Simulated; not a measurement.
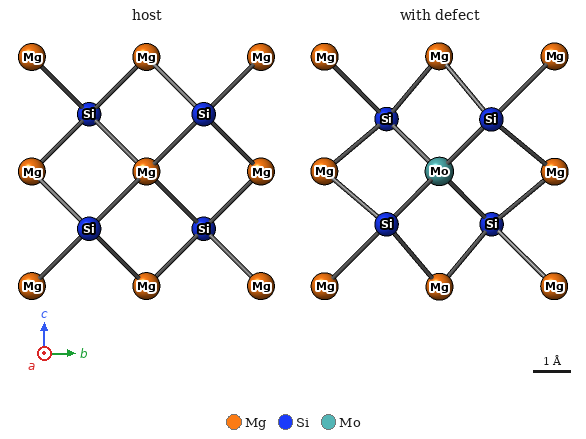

Left: perfect Mg$_{2}$Si. Right: the same region with one point defect, after relaxing the atoms in a supercell of 96 sites. A ball-and-stick model of the atoms within 4.6 Å of one point, in a slice 5.0 Å thick across the line of sight, seen along the a axis.

The calculation used an electronic-structure code, DFT, PBEsol, PAW, plane waves. Set-up: plane-wave cutoff 420 eV; k-point mesh 1 × 1 × 1; mesh shifted by (0.25, 0.25, 0.25); no spin polarisation. Fermi-Dirac smearing of 0.01 eV. A uniform background neutralises the charged cell. The axes drawn are those of the host's conventional cell.

Question: Which defect is it?

Answer: A magnesium atom is replaced by molybdenum.

The charge state of the cell is +2.

Question: How does the lattice respond?

Answer: In the host the Mg atom has 4 Si at 2.74 Å, 6 Mg at 3.16 Å; the Mo atom ends with 4 Si at 2.49 to 2.52 Å. Of the host's atoms, a silicon atom moves furthest from its site, by 0.26 Å.

Limits of the set-up: the cell is charged, on a uniform background, and energies carry no finite-size correction.

Cost: the PBEsol relaxation behind this (96 atoms in its input) took 5.9 s of wall time on one NVIDIA GB200 GPU, with 8 threads of Arm Neoverse V2. The machine was shared, so the time is rough. The program was a development build.
